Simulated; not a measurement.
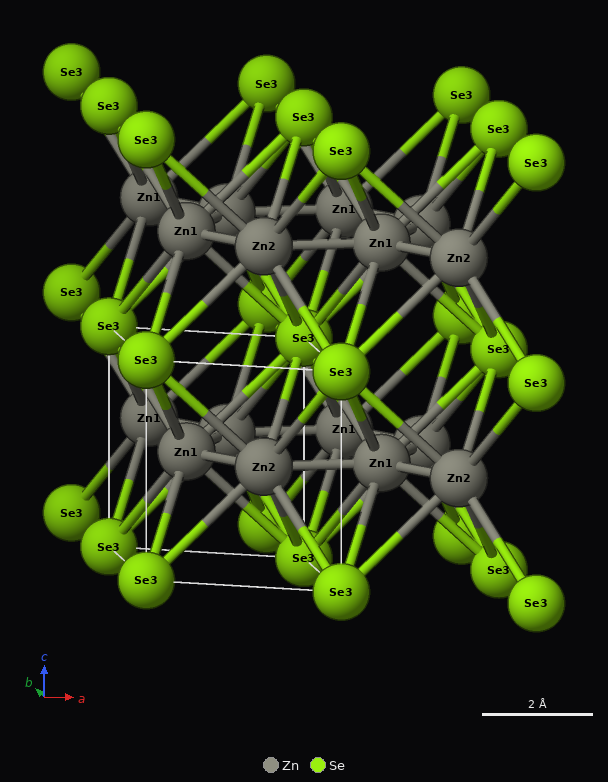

Fig. 1: The structure (ball-and-stick view of the cell of the calculation, repeated 2 × 2 × 2, seen slightly off an axis; atoms are numbered from 1 in the order of the input). Near neighbours in the crystal (not all of them lie inside the picture): Zn has 6 Se at 3.00 Å and 3 Zn at 2.19 Å; Se has 12 Zn at 3.00 Å.

# Single-point calculation, with input and output: Zn$_{2}$Se

Zn$_{2}$Se (3 atoms in the cell), computed with DFT PBE, scalar-relativistic, plane waves, PAW, no spin polarisation.

The structure was built on a prototype by a generator; it need not be a known phase. It belongs to a series of runs on one base structure; here: AlB2 type (P6/mmm, No. 191). Figures and captions count atoms from 1; the log counts them from 0 in places.

## Input
```yaml
crystal:
  lattice:
    - [3.7895878606, 0.0, 0.0]
    - [-1.8947939303, 3.2818793572, 0.0]
    - [0.0, 0.0, 4.09174769]
  atoms:
    - { symbol: Zn, position: [0.3333333333, 0.6666666667, 0.5] }
    - { symbol: Zn, position: [0.6666666667, 0.3333333333, 0.5] }
    - { symbol: Se, position: [0.0, 0.0, 0.0] }
basis:
  ecutwfc: 420
kpoints:
  mp_grid: { grid: [6, 6, 4] }
hamiltonian:
  xc: pbe
scf:
  occupations: { method: gaussian, width: 0.1 }
  lower_state_search: "off"
output:
  forces: true
  stress: true
  eigenvalues: true
```

Run on 1 thread of Intel Xeon (Granite Rapids), 192 GiB of memory available, shared host.

Command:
```bash
dft run input.yaml --threads 1 --pin off --max-ram 2560MiB --backend cpu --events-out ev --progress --plain --runs-dir out
```

## What the program printed
```
Engine: dft, x86_64-unknown-linux-gnu
Pseudopotentials: kind: paw
Pseudopotential: Zn, paw, valence charge 12, recommended cutoff 420 eV (normal), Zn.paw
Pseudopotential: Se, paw, valence charge 16, recommended cutoff 420 eV (normal), Se.paw
Functional definition: PBE
  parameter kappa = 0.804
  parameter beta = 0.06672455060314922
  exchange = pbe_x(kappa = kappa, mu = beta*pi^2/3)
  correlation = pbe_c(beta = beta)
Crystal: 3 atoms, lattice volume = 50.889 Å³
Basis set: ecut = 420 eV, 985 PW (Γ), exchange–correlation on 54×54×60 points (8 copies of the dense FFT grid, shifted against one another)
Bands: 24, of which v1, the nominal top of the filled ones, is band 20 counted from 1 (19 counted from 0)
Symmetry: 24 space group operations
Space group: P6/mmm (ITA 191), of the structure as read, at distance tolerance 3.7e-5 Å
k-points: 21 of 144
Non-local potential: Zn, projectors of the file, l = 0: 2, l = 1: 2, l = 2: 3, l = 3: 1
Non-local potential: Se, projectors of the file, l = 0: 2, l = 1: 2, l = 2: 3, l = 3: 1
PAW form: soft (Blöchl's): semilocal exchange-correlation on the pseudo side does not see the compensation charge
PAW one-centre angular grid: Zn, 590 points (default); XC on 64 Gauss nodes
PAW one-centre angular grid: Se, 590 points (default); XC on 64 Gauss nodes
Initial density: superposition of atomic densities (neutral atoms: chi_scale 0, normalization atom), corrected by the library's trained network
Initial wavefunctions: pseudopotential atomic-orbital guess
Functional: x = pbe(κ = 0.804, μ = 0.2195149727645171), c = pbe(β = 0.06672455060314922)
SCF iter   1: F=—  HF=-12105.817380 eV  |F-HF|=—  |Δ(HF+E_count)|=         —  Δρ=2.96e-3  dr2=3.74e-3  ethr=1.77e-3  ⟨swp⟩=5.5  Hψ=2371  notcnv=0
preconditioner: auto → Kerker (q_TF=auto, 2.621 Å⁻¹)  [metal: Δε(μ)=0.102 eV  Ē_g=10.742 eV  σ=0.100 eV  W_gap=0.45  n_scr=20 (ndim 8)  ℏωp=28.5 eV  f_vac=0.000  D(μ)=1.49/eV (n_scr^D=8)]
SCF iter   2: F=—  HF=-12105.816813 eV  |F-HF|=—  |Δ(HF+E_count)|=   5.66e-4  Δρ=1.74e-3  dr2=1.45e-3  ethr=9.34e-6  ⟨swp⟩=1.4  Hψ=681  notcnv=0
SCF iter   3: F=—  HF=-12105.816854 eV  |F-HF|=—  |Δ(HF+E_count)|=   4.06e-5  Δρ=8.84e-4  dr2=2.47e-4  ethr=3.63e-6  ⟨swp⟩=2.0  Hψ=809  notcnv=0
SCF iter   4: F=—  HF=-12105.816728 eV  |F-HF|=—  |Δ(HF+E_count)|=   1.26e-4  Δρ=2.41e-4  dr2=2.68e-5  ethr=6.16e-7  ⟨swp⟩=2.0  Hψ=768  notcnv=0
SCF iter   5: F=—  HF=-12105.816720 eV  |F-HF|=—  |Δ(HF+E_count)|=   8.15e-6  Δρ=1.00e-4  dr2=5.59e-6  ethr=6.70e-8  ⟨swp⟩=2.0  Hψ=813  notcnv=0
SCF iter   6: F=—  HF=-12105.816720 eV  |F-HF|=—  |Δ(HF+E_count)|=   7.72e-7  Δρ=2.93e-5  dr2=4.66e-7  ethr=1.40e-8  ⟨swp⟩=2.0  Hψ=803  notcnv=0
SCF iter   7: F=—  HF=-12105.816721 eV  |F-HF|=—  |Δ(HF+E_count)|=   1.28e-7  Δρ=1.38e-5  dr2=1.54e-7  ethr=2.50e-10  ⟨swp⟩=6.3  Hψ=2366  notcnv=0
SCF iter   8: F=-12105.816720 eV  HF=-12105.816720 eV  |F-HF|=1.05e-9  |Δ(HF+E_count)|=   5.88e-8  Δρ=3.65e-6  dr2=4.66e-9  ethr=2.50e-10  ⟨swp⟩=4.7  Hψ=1895  notcnv=0
SCF 1 converged in 8 iterations: F = -12105.816720 eV  dr2 = 4.66e-9
  greatest PAW one-centre occupation: 1.000 electrons in one spin orbital (limit 2), on the Se atom at site 2 (counted from 0), in its partial waves of l = 2
SCF converged after 8 iterations
Free energy (F): -12105.816720 eV
Harris-Foulkes:  -12105.816720 eV  (|F-HF|=1.05e-9)
Internal energy: -12105.808729 eV  (E = F + TS)
E sigma→0 (E₀):  -12105.812725 eV
Entropy (-TS):   -0.007992 eV (-2.664 meV/atom)
Fermi energy:    10.943124 eV
--- Per-component energies (eV) ---
  E_band       = -255.198485
  E_kinetic    = 383.186278
  E_local      = -5355.262549  (includes V_loc(G=0)·N_el)
  E_nonlocal   = 626.737198
  E_hartree    = 2428.974754
  E_xc         = -381.399799
  E_vxc        = -205.611640  (∫ρ·V_xc dr)
  E_paw        = -5559.561257  (= ΣΔE_a)
  E_vpaw       = -562.194746  (= ΣTr[D̂ρ^β])
  E_aug_tail   = -0.001293  (compensation charges beyond the density's cutoff)
  E_ewald      = -4248.482060
  E_smearing   = -0.007992  (= −TS)
  E_closure    = -0.000000  (closes the sum)
  Σ components = -12105.816720   (vs F -12105.816720, Δ=0.00e0)
--- Forces (eV/Å), atoms counted from 1 ---
  atom   1  Zn     0.00000000    -0.00000000     0.00000000
  atom   2  Zn     0.00000000     0.00000000     0.00000000
  atom   3  Se    -0.00000000    -0.00000000     0.00000000
  max |Σ_I F_I| component: 4.63e-18 eV/Å
--- Stress (GPa, compression-positive) ---
       26.478668       0.000000       0.000000
       -0.000000      26.478668       0.000000
        0.000000       0.000000      -3.652123
  P = ⅓ Tr σ = 16.4351 GPa (164.351 kbar)
--- Band table (eV; the first three rows and the last of 21) ---
  k-point 0: bands = ["-37.2358", "-37.2067", "-37.2067", "-37.1231", "-37.1231", "-3.3056", "2.1959", "2.7505", "2.7505", "2.8728", "2.8728", "3.0107", "3.0107", "3.7172", "3.7172", "3.7871", "5.9321", "7.0185", "9.8807", "9.8807", "14.4947", "14.4947", "15.6544", "17.5910"]
  k-point 1: bands = ["-37.2357", "-37.2067", "-37.2067", "-37.1231", "-37.1231", "-3.0094", "1.8563", "2.7526", "2.7526", "2.8566", "2.8566", "3.0339", "3.0339", "3.6926", "3.6926", "3.8104", "3.9911", "9.7056", "10.0304", "10.0304", "14.9294", "14.9294", "15.1941", "17.6657"]
  k-point 2: bands = ["-37.2356", "-37.2067", "-37.2067", "-37.1231", "-37.1231", "-2.6263", "1.2132", "2.7554", "2.7554", "2.8399", "2.8399", "3.0589", "3.0589", "3.3809", "3.6664", "3.6664", "3.8338", "10.1959", "10.1959", "12.5337", "12.6634", "15.5466", "15.5466", "17.7087"]
  k-point 20: bands = ["-37.2352", "-37.2069", "-37.2069", "-37.1227", "-37.1227", "-1.8602", "1.8252", "2.4888", "2.4888", "2.9241", "3.0236", "3.0236", "3.6539", "3.6539", "3.9047", "4.3225", "5.9083", "7.2427", "7.2427", "7.3302", "7.3302", "15.9800", "17.5682", "17.5682"]
```

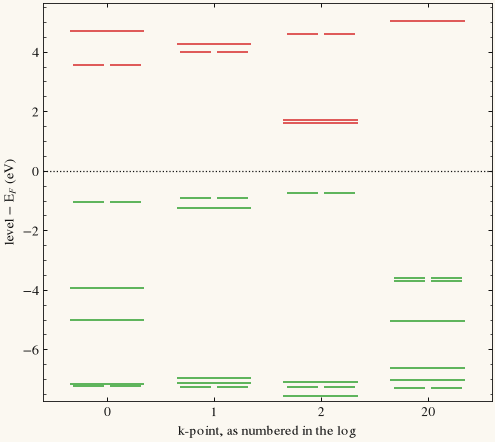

Fig. 2: Kohn–Sham levels near the Fermi level (dotted) at the few k-points that the log prints; levels within 0.02 eV of each other stand side by side. The system is metallic on the full mesh.

## Summary

| quantity | value |
| --- | --- |
| outcome | converged |
| space group (tolerance 0.01 Å) | P6/mmm (191) |
| electrons treated | 40 |
| free energy | −12105.8167 eV |
| Fermi energy | 10.943 eV |
| gap on the k-point mesh | none (metallic) |
| pressure | 16.44 GPa |
| largest force (length of the vector) | under 0.001 eV/Å |
| wall time | 1 s |
| peak memory | 0.35 GiB |
